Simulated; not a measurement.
## Geometry relaxation, with input and output: CaCd3Pb4F16 (part 1 of 2)

- system: CaCd3Pb4F16 (P1, 24 atoms in the cell)
- method: DFT r2SCAN, scalar-relativistic, plane waves, PAW, no spin polarisation

The structure was built on a prototype by a generator; it need not be a known phase. It belongs to a series of runs on one base structure; here: elements placed on the fluorite lattice at random, relaxed further on a centred mesh.

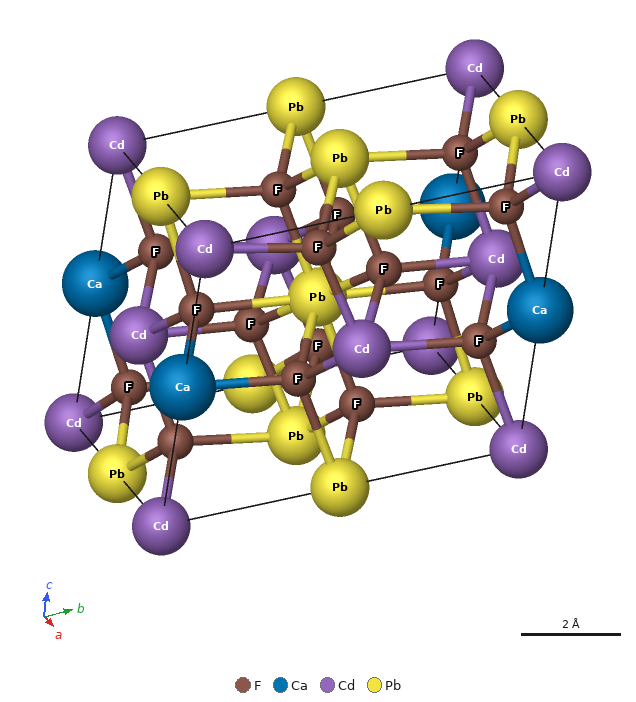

Figure 1. The input geometry (ball-and-stick view of the reduced cell, seen slightly off an axis).

**Key numbers**

```tsv
quantity	value
outcome	converged
space group (tolerance 0.01 Å)	P1 (1)
electrons treated	238
free energy	−87284.5533 eV
Fermi energy	7.715 eV
gap on the k-point mesh	4.49 eV
pressure	−0.07 GPa
final volume	363.69 Å³
largest force (length of the vector) at the end	0.021 eV/Å
final cell	a = 8.019 Å, b = 8.003 Å, c = 8.021 Å, α = 59.94°, β = 60.01°, γ = 59.94°
hardware	4 threads of Arm Neoverse V1, 24 GiB of memory available, shared host
wall time	49 s (CPU time 3.2 min)
peak memory	2.4 GiB
```

**Remarks**

Spin–orbit coupling is left out, which matters for Pb.

**Input file**
```yaml
crystal:
  lattice:
    - [-5.6702531419, 5.670413191, -0.0002227898]
    - [-5.6586230655, 0.0114072867, 5.6586497728]
    - [0.0019118461, 5.6721022474, 5.6719689056]
  atoms:
    - { symbol: F, position: [0.8726516332, 0.8752937938, 0.3780444964] }
    - { symbol: F, position: [0.3602890102, 0.8900074714, 0.3881924175] }
    - { symbol: F, position: [0.8887317964, 0.3600794498, 0.3871835413] }
    - { symbol: F, position: [0.8859856066, 0.8887627615, 0.8616330554] }
    - { symbol: F, position: [0.3625736843, 0.3600188949, 0.3884357243] }
    - { symbol: F, position: [0.3622579947, 0.8888942229, 0.8613539853] }
    - { symbol: F, position: [0.8862764385, 0.3620527031, 0.8636913556] }
    - { symbol: F, position: [0.37316734, 0.3761477, 0.8756883393] }
    - { symbol: F, position: [0.6237429897, 0.6243151985, 0.1262544961] }
    - { symbol: F, position: [0.1103722121, 0.6411875052, 0.1365417018] }
    - { symbol: F, position: [0.6390301033, 0.1106814045, 0.1380439662] }
    - { symbol: F, position: [0.6350866876, 0.6388249811, 0.6128401994] }
    - { symbol: F, position: [0.1107873671, 0.1109078318, 0.1379227275] }
    - { symbol: F, position: [0.1128612104, 0.6389725453, 0.6116746244] }
    - { symbol: F, position: [0.6365975597, 0.112257155, 0.613343685] }
    - { symbol: F, position: [0.1232982249, 0.1241209549, 0.6275617297] }
    - { symbol: Ca, position: [0.9988209408, 0.5003481351, 0.5004434888] }
    - { symbol: Cd, position: [0.9996501858, 0.0005661281, 0.9987275538] }
    - { symbol: Cd, position: [0.9987588008, 0.9998764864, 0.500318709] }
    - { symbol: Cd, position: [0.4997975333, 0.9999321887, 0.5000599668] }
    - { symbol: Pb, position: [0.4995167787, 0.9998948743, 0.9998314963] }
    - { symbol: Pb, position: [0.999088213, 0.4993560609, 0.0014205011] }
    - { symbol: Pb, position: [0.4994925097, 0.4999489913, 0.9999287432] }
    - { symbol: Pb, position: [0.4979071613, 0.5006478471, 0.5003880055] }
  symmetry: { detect: false }
basis:
  ecutwfc: 500
kpoints:
  mp_grid: { grid: [2, 2, 2] }
hamiltonian:
  xc: r2scan
scf:
  occupations: { method: gaussian, width: 0.1 }
  lower_state_search: "off"
output:
  forces: true
  stress: true
  eigenvalues: true
relax:
  adjacent_minimum: "off"
  f_tol: 0.04
  max_steps: 25
  cell: { stress_tol: 0.3 }
```

Launch command:
```bash
dft run input.yaml --threads 4 --pin off --max-ram 9216MiB --backend cpu --events-out ev --progress --plain --runs-dir out
```

**Log**
```
Engine: dft, aarch64-unknown-linux-gnu
Pseudopotentials: kind: paw
Pseudopotential: F, paw, valence charge 7, recommended cutoff 500 eV (meta_gga), F.paw
Pseudopotential: Ca, paw, valence charge 10, recommended cutoff 500 eV (meta_gga), Ca.paw
Pseudopotential: Cd, paw, valence charge 20, recommended cutoff 500 eV (meta_gga), Cd.paw
Pseudopotential: Pb, paw, valence charge 14, recommended cutoff 500 eV (meta_gga), Pb.paw
Functional definition: r2SCAN
  parameter k0 = 0.174
  parameter k1 = 0.065
  parameter a1 = 4.9479
  exchange = r2scan_x(k0 = k0, k1 = k1, a1 = a1)
  correlation = r2scan_c
Crystal: 24 atoms, lattice volume = 363.692 Å³
Basis set: ecut = 500 eV, 9287 PW (Γ), exchange–correlation on 240×240×240 points (64 copies of the dense FFT grid, shifted against one another)
Bands: 143, of which v1, the nominal top of the filled ones, is band 119 counted from 1 (118 counted from 0)
Symmetry: 1 space group operations
k-points: 8
Non-local potential: F, projectors of the file, l = 0: 2, l = 1: 2, l = 2: 1
Non-local potential: Ca, projectors of the file, l = 0: 3, l = 1: 2, l = 2: 2
Non-local potential: Cd, projectors of the file, l = 0: 3, l = 1: 2, l = 2: 2, l = 3: 1
Non-local potential: Pb, projectors of the file, l = 0: 2, l = 1: 2, l = 2: 2, l = 3: 2
PAW form: soft (Blöchl's): semilocal exchange-correlation on the pseudo side does not see the compensation charge
PAW frozen core: F, regenerated for the run's functional (the file was generated under x = pbe(κ = 0.804, μ = 0.2195149727645171), c = pbe(β = 0.06672455060314922))
PAW frozen core: Ca, regenerated for the run's functional (the file was generated under x = pbe(κ = 0.804, μ = 0.2195149727645171), c = pbe(β = 0.06672455060314922))
PAW frozen core: Cd, regenerated for the run's functional (the file was generated under x = pbe(κ = 0.804, μ = 0.2195149727645171), c = pbe(β = 0.06672455060314922))
PAW frozen core: Pb, regenerated for the run's functional (the file was generated under x = pbe(κ = 0.804, μ = 0.2195149727645171), c = pbe(β = 0.06672455060314922))
PAW one-centre angular grid: F, 302 points (default); XC on 160 Gauss nodes
PAW one-centre angular grid: Ca, 302 points (default); XC on 160 Gauss nodes
PAW one-centre angular grid: Cd, 590 points (default); XC on 160 Gauss nodes
PAW one-centre angular grid: Pb, 590 points (default); XC on 160 Gauss nodes
Initial density: superposition of atomic densities (neutral atoms: chi_scale 0, normalization atom), corrected by the library's trained network
Initial wavefunctions: pseudopotential atomic-orbital guess
Functional: x = r2scan, c = r2scan; τ floored in thin density (d = 2e-4 eV/Å³)
SCF iter   1: F=-87284.425866 eV  HF=-87284.274870 eV  |F-HF|=1.51e-1  |Δ(HF+E_count)|=         —  Δρ=9.77e-3  dr2=3.01e-1  dr2_τ=5.15e-1  ethr=1.77e-3  ⟨swp⟩=7.9  Hψ=4850  notcnv=0  defer=23
preconditioner: auto → Resta (q_TF=auto, 2.542 Å⁻¹)  ε∞=3.8  [insulator: Δε(μ)=4.576 eV  Ē_g=16.995 eV  σ=0.100 eV  W_gap=1.00  n_scr=112 (ndim 8)  ℏωp=28.4 eV  f_vac=0.130  D(μ)=0.00/eV (n_scr^D=0)  ε∞_Penn≈3.8]
SCF iter   2: F=-87284.548432 eV  HF=-87284.555244 eV  |F-HF|=6.81e-3  |Δ(HF+E_count)|=   2.80e-1  Δρ=4.28e-3  dr2=3.46e-2  dr2_τ=7.11e-3  ethr=1.26e-4  ⟨swp⟩=2.0  Hψ=2246  notcnv=0  defer=146
SCF iter   3: F=-87284.551809 eV  HF=-87284.553234 eV  |F-HF|=1.42e-3  |Δ(HF+E_count)|=   2.01e-3  Δρ=1.61e-3  dr2=6.06e-3  dr2_τ=8.32e-4  ethr=1.45e-5  ⟨swp⟩=2.1  Hψ=1161  notcnv=0  defer=146
SCF iter   4: F=-87284.552677 eV  HF=-87284.552644 eV  |F-HF|=3.31e-5  |Δ(HF+E_count)|=   5.89e-4  Δρ=3.51e-4  dr2=2.09e-4  dr2_τ=4.21e-5  ethr=2.55e-6  ⟨swp⟩=2.0  Hψ=1750  notcnv=0  defer=146
SCF iter   5: F=-87284.552733 eV  HF=-87284.552742 eV  |F-HF|=8.87e-6  |Δ(HF+E_count)|=   9.76e-5  Δρ=1.15e-4  dr2=3.00e-5  dr2_τ=3.85e-6  ethr=8.77e-8  ⟨swp⟩=2.0  Hψ=1767  notcnv=0  defer=146
SCF iter   6: F=-87284.553329 eV  HF=-87284.553330 eV  |F-HF|=2.11e-7  |Δ(HF+E_count)|=   5.88e-4  Δρ=4.28e-5  dr2=4.58e-6  dr2_τ=5.64e-7  ethr=1.26e-8  ⟨swp⟩=2.1  Hψ=1777  notcnv=0  defer=146
SCF iter   7: F=-87284.553331 eV  HF=-87284.553331 eV  |F-HF|=1.32e-7  |Δ(HF+E_count)|=   1.56e-6  Δρ=1.00e-5  dr2=3.69e-7  dr2_τ=2.63e-8  ethr=1.93e-9  ⟨swp⟩=2.0  Hψ=1840  notcnv=0  defer=146
SCF iter   8: F=-87284.553331 eV  HF=-87284.553331 eV  |F-HF|=1.70e-8  |Δ(HF+E_count)|=   2.46e-7  Δρ=4.88e-6  dr2=6.34e-8  dr2_τ=4.78e-9  ethr=4.20e-11  ⟨swp⟩=10.9  Hψ=5809  notcnv=0
SCF 1 converged in 8 iterations: F = -87284.553331 eV  dr2 = 6.34e-8
  greatest PAW one-centre occupation: 1.003 electrons in one spin orbital (limit 2), on the Cd atom at site 18 (counted from 0), in its partial waves of l = 1
relax step   1: F+E_penalty+E_count = -87284.55333140 eV  Δ(F+E_penalty+E_count) = +0.000e0 eV  max|allowed force component| = 2.004e-2 eV/Å  Δτ_max = 0.0000 Å  P = -0.072 GPa  Ω = 363.692 Å³  (8 SCF iters, dr2 threshold 1.00e-7 eV, accepted)
Initial density: handed on by an earlier stage of this run
Initial wavefunctions: pseudopotential atomic-orbital guess (no wavefunctions were taken with the density)
iter 1 solved again at ethr=2.18e-8 eV; its pass at ethr=3.10e-3 eV (dr2=5.18e-5 eV) is discarded
SCF iter   1: F=-87284.552792 eV  HF=-87284.552792 eV  |F-HF|=1.59e-8  |Δ(HF+E_count)|=         —  Δρ=4.84e-6  dr2=6.27e-8  dr2_τ=4.87e-9  ethr=2.18e-8  ⟨swp⟩=4.1  Hψ=8518  notcnv=0
preconditioner: auto → Resta (q_TF=auto, 2.542 Å⁻¹)  ε∞=3.8  [insulator: Δε(μ)=4.488 eV  Ē_g=16.839 eV  σ=0.100 eV  W_gap=1.00  n_scr=112 (ndim 8)  ℏωp=28.4 eV  f_vac=0.133  D(μ)=0.00/eV (n_scr^D=0)  ε∞_Penn≈3.8]
SCF iter   2: F=-87284.553331 eV  HF=-87284.553331 eV  |F-HF|=8.34e-9  |Δ(HF+E_count)|=   5.40e-4  Δρ=1.38e-6  dr2=1.17e-8  dr2_τ=1.13e-9  ethr=2.64e-11  ⟨swp⟩=2.0  Hψ=2096  notcnv=0
SCF iter   3: F=-87284.553331 eV  HF=-87284.553331 eV  |F-HF|=4.16e-9  |Δ(HF+E_count)|=   5.69e-9  Δρ=8.97e-7  dr2=5.46e-9  dr2_τ=1.33e-10  ethr=3.63e-12  ⟨swp⟩=8.0  Hψ=4158  notcnv=0
SCF 2 converged in 3 iterations: F = -87284.553331 eV  dr2 = 5.46e-9
relax step   2: F+E_penalty+E_count = -87284.55333143 eV  Δ(F+E_penalty+E_count) = -2.568e-8 eV  max|allowed force component| = 2.005e-2 eV/Å  Δτ_max = 0.0000 Å  P = -0.072 GPa  Ω = 363.692 Å³  stress off target by 1.03e-1 GPa  SCF on the basis re-selected at this cell (its energy is not comparable with the rows above)  (3 SCF iters)
```

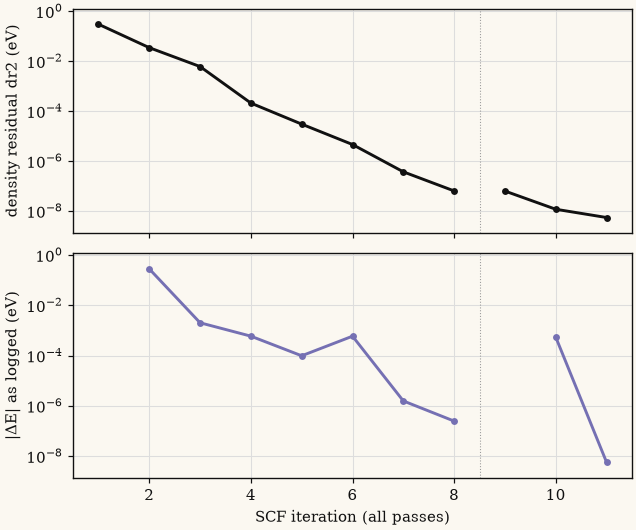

Figure 2. Convergence of the self-consistent field: density residual dr2 and size of the energy change against the SCF iteration. The dotted lines part the SCF passes of the relaxation: geometry steps, rejected trials and re-solves on a re-selected basis. The passes take 8 and 3 iterations.

```
basis re-selected at this cell: Δ(F+E_penalty+E_count) = -2.568e-8 eV, ΔP = +0.000 GPa vs the last step (what re-selecting the basis moved, of the pressure what is left beyond the Pulay correction that the steps carried, after the strain that the cell walked since its last selection, with what the two solves' SCF thresholds leave and, on support functions, any second-order correction that the steps lacked; it is no measure of the basis error at this ecutwfc). This SCF's stress stands 1.03e-1 GPa from its target on what of the cell is left free (relax.cell.stress_tol is 3.00e-1 GPa) and its largest allowed force component is 2.00e-2 eV/Å (relax.f_tol is 4.00e-2 eV/Å): within both
SCF converged after 3 iterations
Free energy (F): -87284.553331 eV
Harris-Foulkes:  -87284.553331 eV  (|F-HF|=4.16e-9)
Internal energy: -87284.553331 eV  (E = F + TS)
E sigma→0 (E₀):  -87284.553331 eV
Fermi energy:    7.714754 eV
--- Per-component energies (eV) ---
  E_band       = -2391.948442
  E_kinetic    = 6268.864195
  E_local      = -24954.639571  (includes V_loc(G=0)·N_el)
  E_nonlocal   = 2746.358742
  E_hartree    = 10445.196205
  E_xc         = -2750.099488
  E_vxc        = -3375.330127  (∫ρ·V_xc dr)
  E_paw        = -58153.318349  (= ΣΔE_a)
  E_vpaw       = -4207.416272  (= ΣTr[D̂ρ^β])
  E_aug_tail   = 0.016170  (compensation charges beyond the density's cutoff)
  E_vtau       = 239.807836  (kinetic-family band-sum trace: ∫τ·v_τ [+ j·A + Jᵃ·Aᵃ] dr)
  E_ewald      = -20888.376003
  E_core_change = 1.444768  (= ΣΔE_core)
  E_smearing   = -0.000000  (= −TS)
  E_closure    = 0.000000  (closes the sum)
  Σ components = -87284.553331   (vs F -87284.553331, Δ=0.00e0)
--- Forces (eV/Å), atoms counted from 1 ---
  atom   1  F     -0.00225530    -0.00382854    -0.00481764
  atom   2  F     -0.00036142    -0.00075127     0.00931640
  atom   3  F      0.00886728     0.01487890     0.01094861
  atom   4  F     -0.00750788     0.00493997    -0.00862786
  atom   5  F      0.01644372    -0.00510402    -0.00454805
  atom   6  F      0.00740153    -0.00712819    -0.00636708
  atom   7  F     -0.00281050     0.00171937    -0.01146160
  atom   8  F     -0.00316114    -0.00034731    -0.01393915
  atom   9  F     -0.00622659    -0.00133206    -0.00871520
  atom  10  F     -0.00006043     0.00317405     0.01617845
  atom  11  F      0.00024868     0.00726735     0.00278857
  atom  12  F     -0.01372189    -0.00278632    -0.00522353
  atom  13  F      0.01230661     0.00345265    -0.00169534
  atom  14  F      0.01117059    -0.01273582     0.00787004
  atom  15  F     -0.00513384    -0.00392191    -0.00758055
  atom  16  F     -0.00436418    -0.00401503     0.00118152
  atom  17  Ca    -0.00211018     0.00074664    -0.00233120
  atom  18  Cd     0.00005083    -0.00058419     0.00222684
  atom  19  Cd    -0.00101860    -0.00111994    -0.00036140
  atom  20  Cd     0.00047190     0.00389394     0.00031920
  atom  21  Pb    -0.00263423    -0.00061081     0.01238391
  atom  22  Pb    -0.00164603    -0.01943793     0.00242686
  atom  23  Pb     0.00070177     0.00342806     0.00914812
  atom  24  Pb    -0.00453228     0.02003843     0.00092023
  max |Σ_I F_I| component: 1.64e-4 eV/Å
--- Stress (GPa, compression-positive) ---
       -0.073632      -0.018806       0.013313
       -0.018806      -0.071875       0.013961
        0.013313       0.013961      -0.070887
  P = ⅓ Tr σ = -0.0721 GPa (-0.721 kbar)
--- Band table (eV; the first three rows and the last of 8) ---
```
